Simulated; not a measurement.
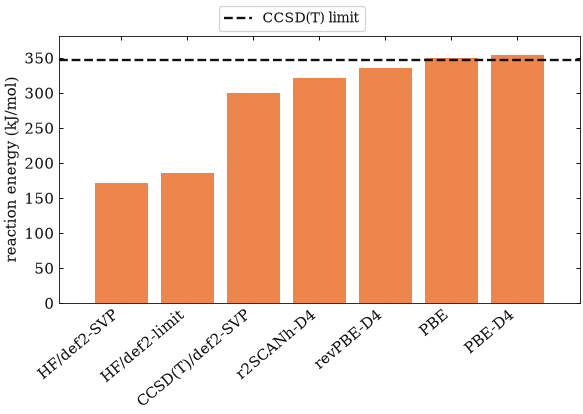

Electronic reaction energy of AsH₃O (O[AsH2]) → AsH₂ ([AsH2]) [doublet] + HO ([OH]) [doublet] (SMILES in brackets) at several levels (functionals in def2-TZVPP unless a basis is named), isolated molecules at PBE0-D4 triple-zeta geometries, minima by their frequencies, no zero-point or thermal terms. The line is frozen-core CCSD(T) at the basis limit (MP2 extrapolated from triple and quadruple zeta, plus CCSD(T) less MP2 in a smaller set). No dispersion term is added to PBE. The distance of HF/def2-SVP and CCSD(T)/def2-SVP to the limit includes basis error. The limit lies 14.2 kJ/mol from CCSD(T)/def2-TZVPP, so the line itself is uncertain by a part of that.

What do zero-point energy and temperature add?

Answer. Zero-point change −22.1 kJ/mol; at 298.15 K and 1 bar the CCSD(T) limit plus thermal terms gives an enthalpy of reaction of 331.5 and a free energy of 288.7 kJ/mol (harmonic PBE0-D4 modes, ideal gas).

Which level comes closest to the line (CCSD(T) limit), and which misses most?

Answer. Closest PBE (350.2 kJ/mol), against 347.1 kJ/mol; farthest HF/def2-SVP (171.8 kJ/mol).

Known limits of this run: no scalar relativity up to krypton; outer-core shells are correlated without core-valence functions, which makes the correlated values less sure.
